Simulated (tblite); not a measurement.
AlNH2BrCl: geometry relaxation

- system: AlNH2BrCl, SMILES [NH2][Al]([Cl])[Br]
- method: GFN2-xTB, R-SCC (tblite 0.8.0)

The geometry comes from this level: PBE0-D4/def2-TZVP.

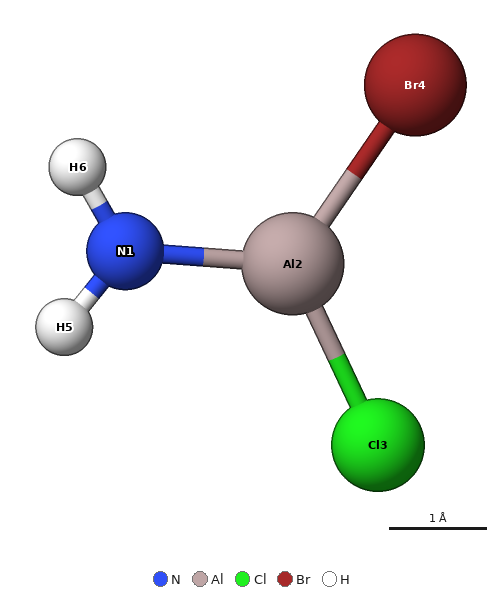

Fig. 1: The input geometry (ball-and-stick view, seen on its broad side; atoms are numbered from 1 in the order of the input). Sticks mark near contacts. Bond lengths as drawn: Al–Br 2.24 Å, Al–Cl 2.08 Å, Al–N 1.75 Å and H–N 1.01 Å.

### Input (run.py)
```python
# GFN2-xTB geometry optimisation
import json
import numpy as np
from tblite.interface import Calculator
from tblite.interface import symbols_to_numbers
from scipy.optimize import minimize

symbols = list(map(str, np.loadtxt("input.xyz", skiprows=2, usecols=0, dtype=str, ndmin=1)))
numbers = np.array(symbols_to_numbers(symbols))
positions = np.loadtxt("input.xyz", skiprows=2, usecols=(1, 2, 3), ndmin=2) / 0.529177210903

calc = Calculator("GFN2-xTB", numbers, positions, charge=0, uhf=0)
calc.set("verbosity", 0)
calc.set("accuracy", 0.01)
last, frames, energies, grads = [None], [], [], []

def fun(x):
    calc.update(x.reshape(-1, 3))
    last[0] = calc.singlepoint(last[0])
    return float(last[0].get('energy')), last[0].get('gradient').ravel()

def show(x):
    e, g = fun(x)
    frames.append(x.reshape(-1, 3).tolist())
    energies.append(e)
    grads.append(g.reshape(-1, 3).tolist())
    print(f"{len(energies) - 1:4d} {e:16.9f} {np.abs(g).max():12.3e} {np.linalg.norm(g):12.3e}")

print("step      energy/Eh       max grad     grad norm")
show(positions.ravel())
opt = minimize(fun, positions.ravel(), jac=True, method="BFGS", callback=show, options={"gtol": 3e-05, "maxiter": 500})
print("converged:", opt.success, "-", opt.message)
fun(opt.x)
result = last[0]
final = opt.x.reshape(-1, 3)
print("final geometry (angstrom)")
for s, p in zip(symbols, final * 0.529177210903):
    print(f"{s:<2} {p[0]:12.6f} {p[1]:12.6f} {p[2]:12.6f}")
print(f"Total energy: {result.get('energy'):.8f} Eh")
eps = np.atleast_2d(result.get("orbital-energies")) * 27.211386
occ = np.atleast_2d(result.get("orbital-occupations"))
filled = occ.sum(axis=0) if eps.shape[0] == 1 else occ[0]
homo = np.nonzero(filled > 0.5)[0].max()
print(f"HOMO {eps[0, homo]:.4f} eV")
if homo + 1 < eps.shape[1]:
    print(f"LUMO {eps[0, homo + 1]:.4f} eV, gap {eps[0, homo + 1] - eps[0, homo]:.4f} eV")
mu = result.get("dipole") * 2.541746
print(f"|mu|: {np.linalg.norm(mu):.4f} D, components " + " ".join(f"{c:.4f}" for c in mu))
q = result.get("charges")
print("Charges:", " ".join(f"{s}{i + 1}={c:+.4f}" for i, (s, c) in enumerate(zip(symbols, q))))
out = {k: np.asarray(result.get(k)).tolist() for k in ("energy", "gradient", "charges", "dipole", "orbital-energies", "orbital-occupations")}
out.update(symbols=symbols, positions=(positions * 0.529177210903).tolist(), final=final.tolist(), frames=frames, step_energies=energies, grads=grads, success=bool(opt.success))
json.dump(out, open("results.json", "w"))
```

### File input.xyz
```
6
start geometry
N     -0.060200     1.030300    -0.052300
Al     0.078100    -0.708400     0.049200
Cl     1.403900    -1.566700     1.407100
Br    -1.169000    -2.010900    -1.279100
H      0.466800     1.676700     0.511400
H     -0.677500     1.514900    -0.682400
```

Launched with:
```bash
python run.py
```

### Log
```
step      energy/Eh       max grad     grad norm
   0    -13.803590737    1.722e-02    3.469e-02
   1    -13.804571505    1.070e-02    2.214e-02
   2    -13.805213593    3.027e-03    6.674e-03
   3    -13.805248698    1.995e-03    4.657e-03
   4    -13.805294950    1.333e-03    3.561e-03
   5    -13.805331293    1.602e-03    3.173e-03
   6    -13.805346012    1.057e-03    2.582e-03
   7    -13.805356344    1.134e-03    2.390e-03
   8    -13.805369645    1.131e-03    2.581e-03
   9    -13.805384426    1.307e-03    2.512e-03
  10    -13.805393955    9.079e-04    1.914e-03
  11    -13.805399183    9.294e-04    1.611e-03
  12    -13.805404213    8.939e-04    1.773e-03
  13    -13.805411745    8.561e-04    2.132e-03
  14    -13.805420198    8.425e-04    2.068e-03
  15    -13.805426227    8.134e-04    1.529e-03
  16    -13.805429696    9.360e-04    1.377e-03
  17    -13.805433706    9.916e-04    1.739e-03
  18    -13.805440518    9.965e-04    2.359e-03
  19    -13.805452159    1.276e-03    2.976e-03
  20    -13.805470509    1.512e-03    3.218e-03
  21    -13.805486955    1.152e-03    2.219e-03
  22    -13.805491068    5.289e-04    1.066e-03
  23    -13.805492320    1.324e-04    2.586e-04
  24    -13.805492401    4.721e-05    8.983e-05
  25    -13.805492412    2.958e-05    3.385e-05
converged: True - Optimization terminated successfully.
final geometry (angstrom)
N     -0.061929     1.021595    -0.054264
Al     0.132078    -0.730514     0.104866
Cl     1.399255    -1.621288     1.400909
Br    -1.168368    -1.941511    -1.276783
H      0.432252     1.724979     0.476625
H     -0.691188     1.482640    -0.697453
Total energy: -13.80549241 Eh
HOMO -11.1993 eV
LUMO -7.0241 eV, gap 4.1752 eV
|mu|: 4.7632 D, components 2.1535 3.5557 2.3254
Charges: N1=-0.4054 Al2=+0.3601 Cl3=-0.1443 Br4=-0.1721 H5=+0.1767 H6=+0.1851
```

### Trajectory as extended XYZ (Å, eV, eV/Å), 26 frames, from step=0 to step=25
```
6
Properties=species:S:1:pos:R:3:forces:R:3 step=0 energy=-375.61484
N    -0.0602    1.0303   -0.0523   -0.1019   0.1409  -0.1027
Al    0.0781   -0.7084    0.0492    0.8323  -0.8856   0.8444
Cl    1.4039   -1.5667    1.4071   -0.5917   0.3318  -0.6073
Br   -1.1690   -2.0109   -1.2791   -0.0863  -0.0274  -0.0905
H     0.4668    1.6767    0.5114   -0.0014   0.1784   0.0029
H    -0.6775    1.5149   -0.6824   -0.0511   0.2618  -0.0468
6
Properties=species:S:1:pos:R:3:forces:R:3 step=1 energy=-375.64153
N    -0.0612    1.0317   -0.0534   -0.0372  -0.1022  -0.0413
Al    0.0867   -0.7175    0.0579    0.5403  -0.5017   0.5500
Cl    1.3978   -1.5633    1.4008   -0.3886   0.2022  -0.3993
Br   -1.1699   -2.0112   -1.2800   -0.0341   0.0226  -0.0351
H     0.4668    1.6785    0.5114   -0.0320   0.1408  -0.0299
H    -0.6780    1.5176   -0.6829   -0.0482   0.2383  -0.0444
6
Properties=species:S:1:pos:R:3:forces:R:3 step=2 energy=-375.65900
N    -0.0624    1.0291   -0.0546   -0.0104  -0.1557  -0.0147
Al    0.1025   -0.7324    0.0740   -0.0712   0.0620  -0.0722
Cl    1.3864   -1.5573    1.3891    0.0730  -0.0900   0.0736
Br   -1.1709   -2.0106   -1.2811    0.0584   0.1065   0.0632
H     0.4659    1.6826    0.5106   -0.1140   0.0019  -0.1185
H    -0.6794    1.5245   -0.6842    0.0642   0.0753   0.0686
6
Properties=species:S:1:pos:R:3:forces:R:3 step=3 energy=-375.65996
N    -0.0624    1.0279   -0.0547   -0.0206  -0.0966  -0.0238
Al    0.1011   -0.7311    0.0726    0.0059  -0.0125   0.0061
Cl    1.3877   -1.5584    1.3904    0.0209  -0.0562   0.0203
Br   -1.1704   -2.0097   -1.2805    0.0397   0.0881   0.0434
H     0.4649    1.6824    0.5096   -0.0987   0.0045  -0.1026
H    -0.6787    1.5248   -0.6835    0.0528   0.0727   0.0566
6
Properties=species:S:1:pos:R:3:forces:R:3 step=4 energy=-375.66121
N    -0.0630    1.0249   -0.0553   -0.0306  -0.0039  -0.0320
Al    0.1007   -0.7310    0.0722    0.0672  -0.0678   0.0685
Cl    1.3886   -1.5603    1.3914   -0.0082  -0.0351  -0.0095
Br   -1.1691   -2.0071   -1.2791    0.0098   0.0566   0.0115
H     0.4620    1.6825    0.5066   -0.0650  -0.0003  -0.0676
H    -0.6771    1.5268   -0.6817    0.0267   0.0507   0.0290
6
Properties=species:S:1:pos:R:3:forces:R:3 step=5 energy=-375.66220
N    -0.0641    1.0215   -0.0565   -0.0317   0.0572  -0.0316
Al    0.1020   -0.7326    0.0735    0.0805  -0.0625   0.0824
Cl    1.3891   -1.5625    1.3918    0.0010  -0.0370   0.0001
Br   -1.1677   -2.0034   -1.2776   -0.0187   0.0244  -0.0189
H     0.4580    1.6828    0.5024   -0.0189  -0.0035  -0.0197
H    -0.6752    1.5301   -0.6796   -0.0122   0.0214  -0.0122
6
Properties=species:S:1:pos:R:3:forces:R:3 step=6 energy=-375.66260
N    -0.0650    1.0202   -0.0575   -0.0243   0.0503  -0.0240
Al    0.1037   -0.7341    0.0753    0.0526  -0.0201   0.0544
Cl    1.3892   -1.5640    1.3919    0.0255  -0.0498   0.0252
Br   -1.1672   -2.0013   -1.2770   -0.0246   0.0152  -0.0252
H     0.4557    1.6831    0.5000    0.0052  -0.0023   0.0053
H    -0.6744    1.5321   -0.6787   -0.0344   0.0067  -0.0356
6
Properties=species:S:1:pos:R:3:forces:R:3 step=7 energy=-375.66288
N    -0.0659    1.0198   -0.0584   -0.0152   0.0254  -0.0152
Al    0.1055   -0.7354    0.0771    0.0204   0.0195   0.0218
Cl    1.3897   -1.5658    1.3923    0.0423  -0.0583   0.0426
Br   -1.1672   -1.9996   -1.2770   -0.0195   0.0169  -0.0199
H     0.4543    1.6832    0.4986    0.0163  -0.0003   0.0169
H    -0.6744    1.5336   -0.6787   -0.0443  -0.0031  -0.0462
6
Properties=species:S:1:pos:R:3:forces:R:3 step=8 energy=-375.66325
N    -0.0672    1.0199   -0.0598   -0.0041  -0.0059  -0.0044
Al    0.1080   -0.7364    0.0796   -0.0121   0.0547  -0.0112
Cl    1.3910   -1.5688    1.3937    0.0473  -0.0582   0.0477
Br   -1.1675   -1.9974   -1.2773   -0.0063   0.0246  -0.0059
H     0.4530    1.6833    0.4972    0.0214   0.0012   0.0223
H    -0.6751    1.5352   -0.6795   -0.0461  -0.0165  -0.0484
6
Properties=species:S:1:pos:R:3:forces:R:3 step=9 energy=-375.66365
N    -0.0688    1.0204   -0.0616    0.0060  -0.0280   0.0056
Al    0.1106   -0.7368    0.0824   -0.0292   0.0672  -0.0287
Cl    1.3934   -1.5734    1.3960    0.0293  -0.0424   0.0295
Br   -1.1681   -1.9944   -1.2778    0.0121   0.0357   0.0134
H     0.4517    1.6834    0.4959    0.0176   0.0013   0.0183
H    -0.6767    1.5367   -0.6811   -0.0357  -0.0338  -0.0380
6
Properties=species:S:1:pos:R:3:forces:R:3 step=10 energy=-375.66391
N    -0.0700    1.0209   -0.0627    0.0087  -0.0242   0.0085
Al    0.1121   -0.7362    0.0840   -0.0181   0.0467  -0.0178
Cl    1.3955   -1.5772    1.3981   -0.0016  -0.0193  -0.0022
Br   -1.1684   -1.9920   -1.2780    0.0229   0.0416   0.0248
H     0.4512    1.6833    0.4954    0.0068   0.0003   0.0070
H    -0.6784    1.5370   -0.6828   -0.0185  -0.0451  -0.0204
6
Properties=species:S:1:pos:R:3:forces:R:3 step=11 energy=-375.66405
N    -0.0704    1.0212   -0.0631    0.0067  -0.0080   0.0069
Al    0.1126   -0.7352    0.0845    0.0021   0.0181   0.0026
Cl    1.3965   -1.5792    1.3990   -0.0240  -0.0030  -0.0250
Br   -1.1683   -1.9904   -1.2779    0.0232   0.0402   0.0251
H     0.4512    1.6832    0.4954   -0.0028   0.0005  -0.0029
H    -0.6795    1.5363   -0.6840   -0.0053  -0.0478  -0.0066
6
Properties=species:S:1:pos:R:3:forces:R:3 step=12 energy=-375.66419
N    -0.0706    1.0213   -0.0633    0.0044   0.0091   0.0048
Al    0.1129   -0.7341    0.0849    0.0213  -0.0084   0.0218
Cl    1.3969   -1.5808    1.3994   -0.0375   0.0077  -0.0388
Br   -1.1679   -1.9885   -1.2774    0.0177   0.0339   0.0192
H     0.4512    1.6832    0.4954   -0.0105   0.0037  -0.0108
H    -0.6805    1.5349   -0.6850    0.0047  -0.0460   0.0038
6
Properties=species:S:1:pos:R:3:forces:R:3 step=13 energy=-375.66439
N    -0.0709    1.0213   -0.0636    0.0031   0.0258   0.0039
Al    0.1139   -0.7326    0.0859    0.0380  -0.0343   0.0386
Cl    1.3970   -1.5834    1.3995   -0.0427   0.0147  -0.0440
Br   -1.1669   -1.9849   -1.2763    0.0054   0.0205   0.0061
H     0.4510    1.6832    0.4951   -0.0177   0.0129  -0.0181
H    -0.6819    1.5323   -0.6866    0.0139  -0.0396   0.0135
6
Properties=species:S:1:pos:R:3:forces:R:3 step=14 energy=-375.66462
N    -0.0713    1.0212   -0.0640    0.0055   0.0295   0.0065
Al    0.1157   -0.7312    0.0879    0.0386  -0.0433   0.0390
Cl    1.3967   -1.5867    1.3991   -0.0309   0.0121  -0.0318
Br   -1.1656   -1.9799   -1.2749   -0.0103   0.0032  -0.0106
H     0.4501    1.6836    0.4942   -0.0206   0.0281  -0.0207
H    -0.6836    1.5288   -0.6884    0.0176  -0.0296   0.0175
6
Properties=species:S:1:pos:R:3:forces:R:3 step=15 energy=-375.66478
N    -0.0715    1.0211   -0.0643    0.0112   0.0159   0.0121
Al    0.1178   -0.7306    0.0900    0.0193  -0.0285   0.0193
Cl    1.3962   -1.5894    1.3985   -0.0067   0.0002  -0.0069
Br   -1.1646   -1.9756   -1.2737   -0.0199  -0.0081  -0.0209
H     0.4490    1.6844    0.4931   -0.0169   0.0418  -0.0166
H    -0.6847    1.5260   -0.6896    0.0130  -0.0213   0.0130
6
Properties=species:S:1:pos:R:3:forces:R:3 step=16 energy=-375.66488
N    -0.0715    1.0211   -0.0643    0.0159  -0.0008   0.0166
Al    0.1192   -0.7308    0.0915   -0.0025  -0.0087  -0.0029
Cl    1.3959   -1.5909    1.3981    0.0127  -0.0109   0.0130
Br   -1.1644   -1.9734   -1.2734   -0.0209  -0.0103  -0.0219
H     0.4481    1.6854    0.4921   -0.0112   0.0481  -0.0105
H    -0.6851    1.5244   -0.6901    0.0059  -0.0175   0.0058
6
Properties=species:S:1:pos:R:3:forces:R:3 step=17 energy=-375.66499
N    -0.0713    1.0210   -0.0640    0.0195  -0.0167   0.0199
Al    0.1204   -0.7311    0.0928   -0.0235   0.0099  -0.0243
Cl    1.3957   -1.5924    1.3979    0.0284  -0.0205   0.0291
Br   -1.1645   -1.9714   -1.2735   -0.0180  -0.0086  -0.0189
H     0.4470    1.6872    0.4910   -0.0047   0.0510  -0.0037
H    -0.6853    1.5227   -0.6903   -0.0016  -0.0152  -0.0021
6
Properties=species:S:1:pos:R:3:forces:R:3 step=18 energy=-375.66517
N    -0.0706    1.0209   -0.0634    0.0221  -0.0316   0.0222
Al    0.1222   -0.7315    0.0946   -0.0446   0.0271  -0.0458
Cl    1.3958   -1.5950    1.3979    0.0425  -0.0292   0.0435
Br   -1.1648   -1.9685   -1.2738   -0.0127  -0.0047  -0.0133
H     0.4453    1.6906    0.4894    0.0024   0.0512   0.0037
H    -0.6857    1.5194   -0.6908   -0.0097  -0.0128  -0.0103
6
Properties=species:S:1:pos:R:3:forces:R:3 step=19 energy=-375.66549
N    -0.0693    1.0209   -0.0619    0.0232  -0.0431   0.0231
Al    0.1247   -0.7318    0.0972   -0.0641   0.0414  -0.0656
Cl    1.3961   -1.5998    1.3981    0.0536  -0.0361   0.0549
Br   -1.1656   -1.9634   -1.2744   -0.0050   0.0007  -0.0052
H     0.4426    1.6968    0.4867    0.0093   0.0471   0.0108
H    -0.6865    1.5132   -0.6918   -0.0171  -0.0100  -0.0180
6
Properties=species:S:1:pos:R:3:forces:R:3 step=20 energy=-375.66599
N    -0.0665    1.0209   -0.0591    0.0207  -0.0434   0.0203
Al    0.1288   -0.7319    0.1015   -0.0759   0.0484  -0.0777
Cl    1.3970   -1.6086    1.3989    0.0568  -0.0378   0.0582
Br   -1.1668   -1.9543   -1.2755    0.0054   0.0074   0.0058
H     0.4379    1.7083    0.4821    0.0132   0.0325   0.0145
H    -0.6883    1.5014   -0.6939   -0.0202  -0.0071  -0.0211
6
Properties=species:S:1:pos:R:3:forces:R:3 step=21 energy=-375.66644
N    -0.0625    1.0213   -0.0549    0.0094  -0.0198   0.0091
Al    0.1336   -0.7313    0.1064   -0.0579   0.0342  -0.0592
Cl    1.3986   -1.6209    1.4002    0.0379  -0.0247   0.0387
Br   -1.1684   -1.9416   -1.2769    0.0129   0.0107   0.0137
H     0.4318    1.7242    0.4761    0.0082   0.0045   0.0087
H    -0.6909    1.4843   -0.6971   -0.0105  -0.0048  -0.0110
6
Properties=species:S:1:pos:R:3:forces:R:3 step=22 energy=-375.66655
N    -0.0616    1.0215   -0.0539    0.0029  -0.0145   0.0024
Al    0.1335   -0.7308    0.1063   -0.0266   0.0150  -0.0272
Cl    1.3991   -1.6228    1.4007    0.0168  -0.0106   0.0171
Br   -1.1686   -1.9397   -1.2770    0.0074   0.0059   0.0078
H     0.4310    1.7268    0.4754    0.0076   0.0036   0.0081
H    -0.6913    1.4809   -0.6976   -0.0080   0.0007  -0.0082
6
Properties=species:S:1:pos:R:3:forces:R:3 step=23 energy=-375.66658
N    -0.0617    1.0216   -0.0540    0.0000  -0.0068  -0.0003
Al    0.1325   -0.7305    0.1053   -0.0025  -0.0007  -0.0025
Cl    1.3993   -1.6220    1.4009    0.0016  -0.0006   0.0016
Br   -1.1684   -1.9407   -1.2768    0.0011   0.0011   0.0011
H     0.4317    1.7259    0.4761    0.0043   0.0041   0.0047
H    -0.6912    1.4816   -0.6975   -0.0045   0.0030  -0.0046
6
Properties=species:S:1:pos:R:3:forces:R:3 step=24 energy=-375.66659
N    -0.0619    1.0216   -0.0542    0.0000  -0.0014  -0.0002
Al    0.1322   -0.7305    0.1050   -0.0001  -0.0024   0.0000
Cl    1.3993   -1.6215    1.4009    0.0000   0.0004  -0.0001
Br   -1.1684   -1.9413   -1.2768    0.0003   0.0005   0.0003
H     0.4321    1.7252    0.4765    0.0013   0.0016   0.0015
H    -0.6912    1.4823   -0.6975   -0.0015   0.0013  -0.0015
6
Properties=species:S:1:pos:R:3:forces:R:3 step=25 energy=-375.66659
N    -0.0619    1.0216   -0.0543    0.0001   0.0004  -0.0001
Al    0.1321   -0.7305    0.1049   -0.0001  -0.0015   0.0000
Cl    1.3993   -1.6213    1.4009    0.0000   0.0003  -0.0001
Br   -1.1684   -1.9415   -1.2768    0.0002   0.0004   0.0002
H     0.4323    1.7250    0.4766    0.0001   0.0002   0.0001
H    -0.6912    1.4826   -0.6975   -0.0002   0.0001  -0.0002
```

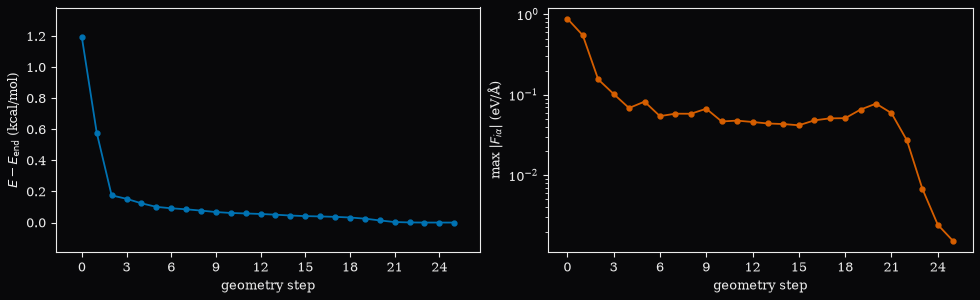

Fig. 2: Progress of the relaxation, step by step (steps are counted from 0).

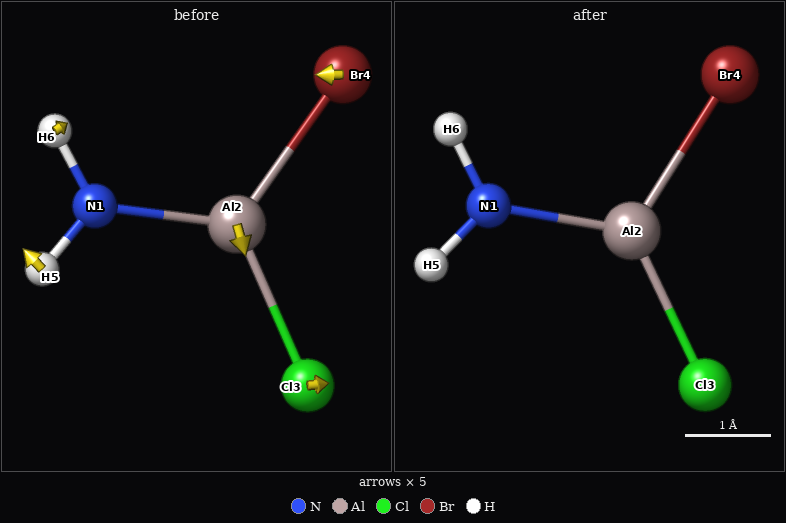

Fig. 3: Before (left) and after (right) the relaxation, at one scale (ball-and-stick view, seen at a tilt). The yellow arrows give the displacements, magnified 5 times. Al2 moves most after the best rigid fit: 0.081 Å. By element the largest moves are Al 0.081 Å, Br 0.069 Å, H 0.069 Å, Cl 0.055 Å, N 0.009 Å. Among the contacts that change: Al2–Cl3 2.083 → 2.020 Å, N1–Al2 1.747 → 1.770 Å, Al2–Br4 2.240 → 2.251 Å. Among the angles that change: N1–Al2–Br4 120.0° → 114.5°, N1–Al2–Cl3 119.9° → 124.3°, H5–N1–H6 111.3° → 108.7°. Over 25 geometry steps the energy falls by 1.19 kcal/mol. Largest force component: 0.89 eV/Å at the start, 0.0015 eV/Å at the end. (Atoms are counted from 1 in the order of the input.)

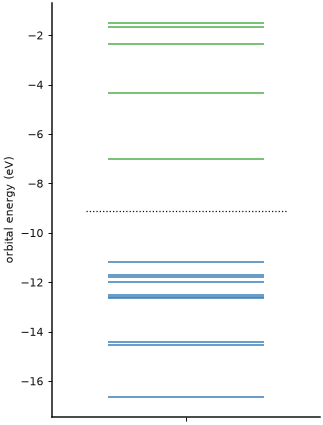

Fig. 4: Orbital energies near the frontier; the dotted line parts filled from empty levels, and levels within 0.02 eV of each other stand side by side. Highest filled −11.20 eV, lowest empty −7.02 eV, 4.18 eV apart.

### Results in brief

| quantity | value |
| --- | --- |
| outcome | converged |
| total energy | −13.805492 hartree |
| basis functions | 33 |
| largest force | 0.002 eV/Å |
| HOMO | −11.20 eV |
| LUMO | −7.02 eV |
| dipole moment | 4.76 D |
| hardware | 1 thread of Intel Xeon @ 2.50GHz (Skylake/Cascade Lake), 189 GiB of memory available, shared host |
| wall time | 1.5 s |
| peak memory | 0.081 GiB |
